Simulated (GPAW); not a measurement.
**MoSeS (2H monolayer (Janus)): G0W0 on several meshes in GPAW**

Wanted: mesh dependence and cost of G0W0 for MoSeS (2H monolayer (Janus)).

Program: GPAW 26.7.0. Level of theory: PBE and many-body steps on it, plane waves. Results are calculated unless marked as measured.

## (1) The structure

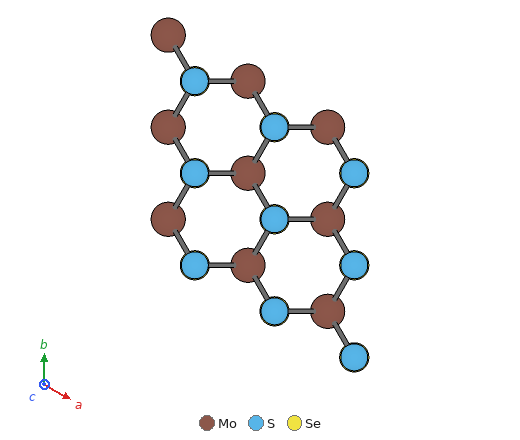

The cell as given, from above (molybdenum brown, sulfur blue, selenium yellow). 3×3×1 cells are drawn.

The cell holds 3 atoms: 1 Mo, 1 S and 1 Se. Its edges and angles: a = 3.249 Å, b = 3.249 Å, c = 14.500 Å, α = 90.0°, β = 90.0°, γ = 120.0°. Vacuum lies along c.

Structure file:

```
Mo S Se
1.0
     3.24928    0.00000    0.00000
    -1.62464    2.81396    0.00000
     0.00000    0.00000   14.50000
Mo S Se
1 1 1
Direct
  0.33333 0.66667 0.50401
  0.66667 0.33333 0.60949
  0.66667 0.33333 0.38650
```

The structure was relaxed with PBE. The runs that relaxed it are not among those shown.

## (2) Empty states on the mesh, 12×12×1 mesh, 311 bands

This step: GPAW 26.7.0; DFT, PBE, plane waves, PAW.

The sums over transitions need many empty states on a uniform mesh; this step solves for them.

Input file run.py:

```python
import json
import numpy as np
from gpaw.mpi import world
from gpaw import GPAW

calc = GPAW('gs.gpw').fixed_density(kpts={'size': (12, 12, 1), 'gamma': True},
    parallel={'domain': 1, 'band': 1},
    txt='nscf.txt')
calc.diagonalize_full_hamiltonian(nbands=311)
calc.write('full.gpw', mode='all')
res = {}
kpts = calc.get_ibz_k_points()
res['kpts'] = kpts
res['eigenvalues'] = [calc.get_eigenvalues(kpt=k) for k in range(len(kpts))]
res['n_electrons'] = calc.get_number_of_electrons()

if world.rank == 0:
    with open('result.json', 'w') as f:
        json.dump(res, f, default=lambda x: x.tolist())
```

Launch:

```sh
> mpirun -n 16 gpaw python run.py
```

Numbers of over 12 decimals in the logs are rounded to 6 here.

Log:

```text
Diagonalizing LCAO Hamiltonian
Converting LCAO to pw mode
convergence criteria:
- Maximum integral of absolute [eigenst]ate change: 4e-08 eV^2 / valence electron
maximum number of iterations: 100

SCF iterations
|iter     |     time |      energy | eigst |  dens |
|iter:   1|  |             | +0.50 |       |
|iter:   2|  |             | -0.96 |       |
|iter:   3|  |             | -2.03 |       |
[...]
|iter:   8|  |             | -6.57 |       |
|iter:   9|  |             | -7.34 |       |
|iter:  10|  |             | -7.89c|       |
SCF steps: 10
  __  _  _
 | _ |_)|_||  |
 |__||  | ||/\| - 26.7.0

Input parameters:
  mode=PW(ecut=450.000000),
  convergence={'density': 1e-06, 'bands': -3},
  gpts=array([16, 16, 72]),
  kpts=MonkhorstPack(size=(12, 12, 1), gamma=True),
  maxiter=100,
  nbands=20,
  occupations=Occupations(name='fermi-dirac', width=0.001, fixmagmom=False),
  parallel={'domain': 1, 'band': 1},
  xc=XC(name='PBE')
Matrix size: 2907x2907
# Writing to full.gpw (mode='all')
  [... matrices ...]

timing:  # [seconds]
  Total: 51.254  # ━━━━━━━━━━━━━━━━━━━━━━━━━━━━━━━━━━━━━━━━━━━━━━━━━━━━━━━━━━
```

Elapsed: 55 s, on 16 MPI ranks of Arm Neoverse V2, shared host; peak memory 11 GiB; 14 min of CPU time.

This step gave:

- gap: 1.556 eV
- k of the valence top: 0.3333, 0.3333, 0
- k of the conduction bottom: 0.3333, 0.3333, 0
- least direct gap: 1.556 eV
- k points computed: 19
- lowest point of the top converged band, above the valence top: 94.7777 eV

On this mesh the gap is 1.556 eV.

## (3) 12×12×1

Now the one-shot GW correction: screening in the RPA, then the self-energy of the levels asked for.

This step: G0W0 on PBE, plane waves, PAW.

Input file run.py:

```python
import json
import numpy as np
from gpaw.mpi import world
from gpaw.response.g0w0 import G0W0

gw = G0W0('full.gpw',
    filename='gw',
    kpts=[0, 9],
    bands=(11, 15),
    ecut=60,
    nbands=139,
    truncation='2D',
    integrate_gamma='sphere',
    q0_correction=True,
    frequencies={'type': 'nonlinear', 'domega0': 0.15, 'omega2': 15.0},
    eta=0.1,
    nblocksmax=True)
gw.calculate()
res = {mode: {k: v for k, v in r.items() if k != 'sigma_eskwn'}
       for mode, r in gw.all_results.items()}

if world.rank == 0:
    with open('result.json', 'w') as f:
        json.dump(res, f, default=lambda x: x.tolist())
```

Launch:

```sh
> mpirun -n 16 gpaw python run.py
```

Log:

```text
Using integrator: PointIntegrator
NonLinearFrequencyDescriptor(from 0.000 to 118.739 eV, 186 points)
Nonperiodic BCs:  [False False  True]
Using integrator: PointIntegrator
NonLinearFrequencyDescriptor(from 0.000 to 118.739 eV, 186 points)
Nonperiodic BCs:  [False False  True]
Applying analytical 2D correction to W:
    Evaluating Gamma point contribution to W on a 15x15x1 grid
  ___  _ _ _
 |   || | | |
 | | || | | |
 |__ ||_____|
 |___|

BZ k-points: Symmetries present (total): 6

  [... matrices ...]
144 k-points: 12 x 12 x 1 Monkhorst-Pack grid + [1/24,1/24,0.000000]
19 k-points in the irreducible part of the Brillouin zone
       k-points in crystal coordinates                weights
   0:    -0.00000000   -0.00000000    0.00000000          1/144
   1:     0.08333333   -0.00000000    0.00000000          6/144
   2:     0.16666667   -0.08333333    0.00000000          6/144
   3:     0.16666667   -0.00000000    0.00000000          6/144
   4:     0.25000000   -0.08333333    0.00000000         12/144
   5:     0.25000000   -0.00000000    0.00000000          6/144
   6:     0.33333333   -0.16666667    0.00000000          6/144
   7:     0.33333333   -0.08333333    0.00000000         12/144
   8:     0.33333333   -0.00000000    0.00000000          6/144
   9:     0.33333333    0.33333333    0.00000000          2/144
          ...
  18:     0.50000000    0.50000000    0.00000000          3/144

Distributing spins, k-points and bands (1 x 2 x 4) over 2 processes
Number of blocks: 8

Quasi particle states:
k-points (IBZ indices): [0, 9]
Band range: (11, 15)
  [... matrices ...]
Computational parameters:
Plane wave cut-off: 60 eV
Number of bands: 139
Coulomb cutoff: 2D
Broadening: 0.1 eV

fxc modes: GW
Kernel: RPA
Using full-frequency real axis integration
Summing all q:

Calculating screened Coulomb potential
2D Coulomb truncation
NonLinearFrequencyDescriptor(from 0.000 to 118.739 eV, 186 points)
Removing empty qpoint cache files...

Calculating chi0 body with:
    Ground state adapter containing:
    Number of spins: 1
    Number of kpoints: 144
    Number of irreducible kpoints: 19
    Number of completely occupied states: 13
    Number of partially occupied states: 13
    Occupied states memory: 3.65625 M / cpu

    Linear response parametrization:
    q_c: [-2.0816681711721685e-17, -2.0816681711721685e-17, 0.0]
    Number of frequency points: 186
    Planewave cutoff: 60.0
    Number of bands: 139
    Number of planewaves: 139
    Broadening (eta): 0.1
    comm.size: 16
    kncomm.size: 2
    blockcomm.size: 8

    Memory estimate of potentially large arrays:
        chi0_wGG: 6.854450 M / cpu
Integrating chi0 body.

Symmetries of q_c:
    Direct symmetries (Uq -> q): 6
    Indirect symmetries (TUq -> q): 6
In total 12 allowed symmetries.

  [... matrices ...]
19 groups of equivalent kpoints. 86.805556% reduction.

Integral kind: spectral function
Integrating chi0 head and wings.

Symmetries of q_c:
    Direct symmetries (Uq -> q): 6
    Indirect symmetries (TUq -> q): 6
In total 12 allowed symmetries.

  [... matrices ...]
19 groups of equivalent kpoints. 86.805556% reduction.

Integral kind: spectral function wings

Calculating chi0 body with:
    Ground state adapter containing:
    Number of spins: 1
    Number of kpoints: 144
    Number of irreducible kpoints: 19
    Number of completely occupied states: 13
    Number of partially occupied states: 13
[... the further q-points ...]

Results:
f:      Occupation numbers
eps:     KS-eigenvalues [eV]
vxc:     KS vxc [eV]
exx:     Exact exchange [eV]
sigma:   Self-energies [eV]
dsigma:  Self-energy derivatives
Z:       Renormalization factors
qp:      QP-energies [eV]

k-point 0 (0): (-0.000, -0.000, 0.000)                GW
band       f     eps     vxc     exx   sigma  dsigma       Z      qp
                                                                   GW
  11   1.000  -1.078 -18.738 -20.037   1.635  -0.383   0.723  -0.835
  12   1.000   0.087 -17.568 -18.501   1.206  -0.385   0.722   0.284
  13   0.000   2.894 -18.496 -13.827  -3.171  -0.389   0.720   3.973
  14   0.000   2.894 -18.496 -13.827  -3.171  -0.389   0.720   3.973

k-point 1 (9): (0.333, 0.333, 0.000)                GW
band       f     eps     vxc     exx   sigma  dsigma       Z      qp
                                                                   GW
  11   1.000  -1.975 -16.807 -19.620   2.682  -0.450   0.690  -2.066
  12   1.000   0.091 -18.744 -19.007   0.778  -0.380   0.724   0.464
  13   0.000   1.646 -20.466 -16.171  -2.563  -0.377   0.726   2.904
  14   0.000   2.924 -18.027 -13.037  -3.421  -0.375   0.727   4.065
```

The job ended after 1.8 min (16 MPI ranks; peak memory 6.9 GiB).

Numbers from this step:

```yaml
g0w0_gap_on_the_points_computed: 2.440 eV
least_direct_g0w0_gap_on_the_computed_points: 2.440 eV
z_at_the_valence_top: 0.7244
z_at_the_conduction_bottom: 0.7263
starting_gap_on_the_mesh: 1.556 eV
k_of_the_valence_top: 0.3333, 0.3333, 0
k_of_the_conduction_bottom: 0.3333, 0.3333, 0
```

The gap on the mesh goes from 1.56 eV to 2.44 eV, a correction of +0.88 eV.

## (4) Empty states on the mesh, 9×9×1 mesh, 149 bands

This step: DFT, PBE, plane waves, PAW.

Input file run.py:

```python
import json
import numpy as np
from gpaw.mpi import world
from gpaw import GPAW

calc = GPAW('gs.gpw').fixed_density(kpts={'size': (9, 9, 1), 'gamma': True},
    nbands=173,
    convergence={'bands': 149},
    txt='nscf.txt')
calc.write('full.gpw', mode='all')
res = {}
kpts = calc.get_ibz_k_points()
res['kpts'] = kpts
res['eigenvalues'] = [calc.get_eigenvalues(kpt=k) for k in range(len(kpts))]
res['n_electrons'] = calc.get_number_of_electrons()

if world.rank == 0:
    with open('result.json', 'w') as f:
        json.dump(res, f, default=lambda x: x.tolist())
```

Launch:

```sh
> mpirun -n 16 gpaw python run.py
```

Log:

```text
Diagonalizing LCAO Hamiltonian
Converting LCAO to pw mode
convergence criteria:
- Maximum integral of absolute [eigenst]ate change: 4e-08 eV^2 / valence electron
maximum number of iterations: 100

SCF iterations
|iter     |     time |      energy | eigst |  dens |
|iter:   1|  |             | +4.18 |       |
|iter:   2|  |             | +2.98 |       |
|iter:   3|  |             | +1.84 |       |
[...]
|iter:  14|  |             | -6.70 |       |
|iter:  15|  |             | -7.32 |       |
|iter:  16|  |             | -7.88c|       |
SCF steps: 16
  __  _  _
 | _ |_)|_||  |
 |__||  | ||/\| - 26.7.0

Input parameters:
  mode=PW(ecut=450.000000),
  convergence={'bands': 149},
  gpts=array([16, 16, 72]),
  kpts=MonkhorstPack(size=(9, 9, 1), gamma=True),
  maxiter=100,
  nbands=173,
  occupations=Occupations(name='fermi-dirac', width=0.001, fixmagmom=False),
  parallel={},
  xc=XC(name='PBE')
# Writing to full.gpw (mode='all')
  [... matrices ...]

timing:  # [seconds]
  Total: 0.075  # ━━━━━━━━━━━━━━━━━━━━━━━━━━━━━━━━━━━━━━━━━━━━━━━━━━━━━━━━━━━
```

Run time: 15 s. Hardware: 16 MPI ranks; peak memory 2.6 GiB.

Numbers from this step:

```
gap                                                           : 1.556 eV
k of the valence top                                          : 0.3333, 0.3333, 0
k of the conduction bottom                                    : 0.3333, 0.3333, 0
least direct gap                                              : 1.556 eV
k points computed                                             : 12
lowest point of the top converged band, above the valence top : 55.7599 eV
```

On this mesh the gap is 1.556 eV.

## (5) 9×9×1

This step: G0W0 on PBE, plane waves, PAW.

Input file run.py:

```python
import json
import numpy as np
from gpaw.mpi import world
from gpaw.response.g0w0 import G0W0

gw = G0W0('full.gpw',
    filename='gw',
    kpts=[0, 6],
    bands=(11, 15),
    ecut=60,
    nbands=139,
    truncation='2D',
    integrate_gamma='sphere',
    q0_correction=True,
    frequencies={'type': 'nonlinear', 'domega0': 0.15, 'omega2': 15.0},
    eta=0.1,
    nblocksmax=True)
gw.calculate()
res = {mode: {k: v for k, v in r.items() if k != 'sigma_eskwn'}
       for mode, r in gw.all_results.items()}

if world.rank == 0:
    with open('result.json', 'w') as f:
        json.dump(res, f, default=lambda x: x.tolist())
```

Launch:

```sh
> mpirun -n 16 gpaw python run.py
```

Log:

```text
Using integrator: PointIntegrator
NonLinearFrequencyDescriptor(from 0.000 to 118.739 eV, 186 points)
Nonperiodic BCs:  [False False  True]
Using integrator: PointIntegrator
NonLinearFrequencyDescriptor(from 0.000 to 118.739 eV, 186 points)
Nonperiodic BCs:  [False False  True]
Applying analytical 2D correction to W:
    Evaluating Gamma point contribution to W on a 19x19x1 grid
  ___  _ _ _
 |   || | | |
 | | || | | |
 |__ ||_____|
 |___|

BZ k-points: Symmetries present (total): 6

  [... matrices ...]
81 k-points: 9 x 9 x 1 Monkhorst-Pack grid
12 k-points in the irreducible part of the Brillouin zone
       k-points in crystal coordinates                weights
   0:     0.00000000    0.00000000    0.00000000          1/81
   1:     0.11111111    0.00000000    0.00000000          6/81
   2:     0.22222222   -0.11111111    0.00000000          6/81
[...]
9:     0.44444444    0.00000000    0.00000000          6/81
          ...
  11:     0.44444444    0.44444444    0.00000000          6/81

Distributing spins, k-points and bands (1 x 2 x 4) over 2 processes
Number of blocks: 8

Quasi particle states:
k-points (IBZ indices): [0, 6]
Band range: (11, 15)
  [... matrices ...]
Computational parameters:
Plane wave cut-off: 60 eV
Number of bands: 139
Coulomb cutoff: 2D
Broadening: 0.1 eV

fxc modes: GW
Kernel: RPA
Using full-frequency real axis integration
Summing all q:

Calculating screened Coulomb potential
2D Coulomb truncation
NonLinearFrequencyDescriptor(from 0.000 to 118.739 eV, 186 points)
Removing empty qpoint cache files...

Calculating chi0 body with:
    Ground state adapter containing:
    Number of spins: 1
    Number of kpoints: 81
    Number of irreducible kpoints: 12
    Number of completely occupied states: 13
[...]
q_c: [0.0, 0.0, 0.0]
    Number of frequency points: 186
    Planewave cutoff: 60.0
    Number of bands: 139
    Number of planewaves: 139
    Broadening (eta): 0.1
    comm.size: 16
    kncomm.size: 2
    blockcomm.size: 8

    Memory estimate of potentially large arrays:
        chi0_wGG: 6.854450 M / cpu
Integrating chi0 body.

Symmetries of q_c:
    Direct symmetries (Uq -> q): 6
    Indirect symmetries (TUq -> q): 6
In total 12 allowed symmetries.

  [... matrices ...]
12 groups of equivalent kpoints. 85.185185% reduction.

Integral kind: spectral function
Integrating chi0 head and wings.

Symmetries of q_c:
    Direct symmetries (Uq -> q): 6
    Indirect symmetries (TUq -> q): 6
In total 12 allowed symmetries.

  [... matrices ...]
12 groups of equivalent kpoints. 85.185185% reduction.

Integral kind: spectral function wings

Calculating chi0 body with:
    Ground state adapter containing:
    Number of spins: 1
    Number of kpoints: 81
    Number of irreducible kpoints: 12
    Number of completely occupied states: 13
    Number of partially occupied states: 13
    Occupied states memory: 3.65625 M / cpu

[... the further q-points ...]

Results:
f:      Occupation numbers
eps:     KS-eigenvalues [eV]
vxc:     KS vxc [eV]
exx:     Exact exchange [eV]
sigma:   Self-energies [eV]
dsigma:  Self-energy derivatives
Z:       Renormalization factors
qp:      QP-energies [eV]

k-point 0 (0): (0.000, 0.000, 0.000)                GW
band       f     eps     vxc     exx   sigma  dsigma       Z      qp
                                                                   GW
  11   1.000  -1.078 -18.738 -20.037   1.606  -0.381   0.724  -0.856
  12   1.000   0.087 -17.568 -18.502   1.179  -0.384   0.722   0.263
  13   0.000   2.894 -18.496 -13.828  -3.143  -0.386   0.721   3.994
[...]
k-point 1 (6): (0.333, 0.333, 0.000)                GW
band       f     eps     vxc     exx   sigma  dsigma       Z      qp
                                                                   GW
[...]
13   0.000   1.646 -20.466 -16.164  -2.550  -0.377   0.726   2.920
  14   0.000   2.924 -18.027 -13.037  -3.392  -0.374   0.728   4.087
```

It took 36 s on 16 MPI ranks; peak memory 5.4 GiB; 9.6 min of CPU time.

This step gave:

```
G0W0 gap on the points computed              : 2.472 eV
least direct G0W0 gap on the computed points : 2.472 eV
Z at the valence top                         : 0.7249
Z at the conduction bottom                   : 0.7265
starting gap on the mesh                     : 1.556 eV
k of the valence top                         : 0.3333, 0.3333, 0
k of the conduction bottom                   : 0.3333, 0.3333, 0
```

Against G0W0 in GPAW (12×12×1 mesh, 139 bands, screening to 60 eV, full frequency, Hilbert transform), the gap moves by +0.031 eV.

## (6) The runs together

Times are wall times on 16 MPI ranks of Arm Neoverse V2, shared host, good to a factor of about two.

```tsv
run	mesh	bands	screening cutoff (eV)	DFT gap (eV)	gap on the mesh (eV)	direct (eV)	time
12×12×1	12×12×1	139	60	1.556	2.440	2.440	1.8 min
9×9×1	9×9×1	139	60	1.556	2.472	2.472	36 s
```

## (7) Outcome

| Quantity | Value |
| --- | --- |
| 12×12×1 | 2.440 eV |
| 9×9×1 | 2.472 eV |
| known limits | not at the basis limit; no spin-orbit coupling |

9×9×1: +0.031 eV against 12×12×1. Bands and cutoff are finite, so the gap is not at the basis limit. The miss can reach some tenths of an eV and take either sign; the mesh is an error of its own. These stock PAW sets were not made for GW; the filled d or f shell of Se lies in the frozen core, which bears on start and correction. In the G0W0 runs levels were corrected at 2 k points alone, so a gap called «on the mesh» is the least over those, and an edge elsewhere would be missed. The many-body steps are scalar-relativistic: spin-orbit coupling is not in them.

[Paths, hosts, dates, memory and timing lines, banners, echoed tables and standing remarks are left out of the program output.]

[Logs are printed without paths, hosts, clocks, repeated set-up lines and the standing remarks that a program may print on its own settings, such as how far it seeks lower states.]

[Runs of the session that timed out or met a known fault of the program may be left out.]

[Hosts, paths, dates, database ids (printed as entryN), source tags and the programs' standing remarks are cut or masked in the printed files.]
